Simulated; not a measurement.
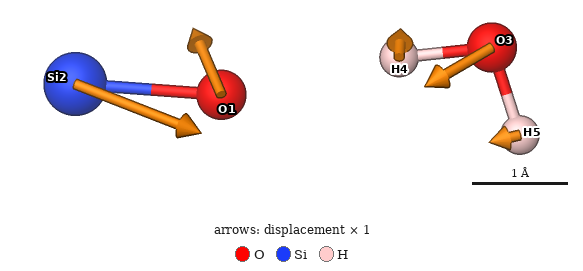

This is a relaxation of SiH$_{2}$O$_{2}$. The starting structure is drawn; orange arrows show the displacements, at their true length. The two geometries are superimposed by the best rigid fit.

The picture is a ball-and-stick view, seen at a tilt.

Theory: RKS PBE0-D4/def2-TZVP. Settings: force threshold 0.005 eV/Å; at most 200 steps.

**Atoms of which element are displaced furthest, and by how much?**

Silicon: up to 1.53 Å, against 0.98 Å for oxygen.

**What did the optimiser do to the structure, and how much energy did it gain?**

Si2 moves most after the best rigid fit: 1.53 Å. Largest moves by element: Si 1.53 Å, O 0.98 Å, H 0.47 Å. Near-neighbour distances that change, for instance: Si2–O3 4.407 → 2.382 Å, O1–Si2 1.546 → 1.523 Å, O3–H4 0.982 → 0.970 Å, O3–H5 0.974 → 0.962 Å. Bond angles that change, for instance: H4–O3–H5 101.4° → 107.3°. After 44 accepted moves (51 points after the start) the energy has fallen by 3.91 kcal/mol. The largest force component goes from 1.4 to 0.0037 eV/Å. The line search rejected the trial steps at points 5, 7, 24, 36, 42, 45, 50 of the run, counted from 0. The forces were under the threshold at step 14 (counted from 0), but the run went on from there.

The PBE0-D4/def2-TZVP run behind this (5 atoms in its input) took 67 s of wall time on 2 threads of Arm Neoverse V1. Command: `dft run in.yaml --threads 2 --pin off --events-out ev --progress --plain --max-ram 4352MiB`. The host was shared, and the program was a development build.
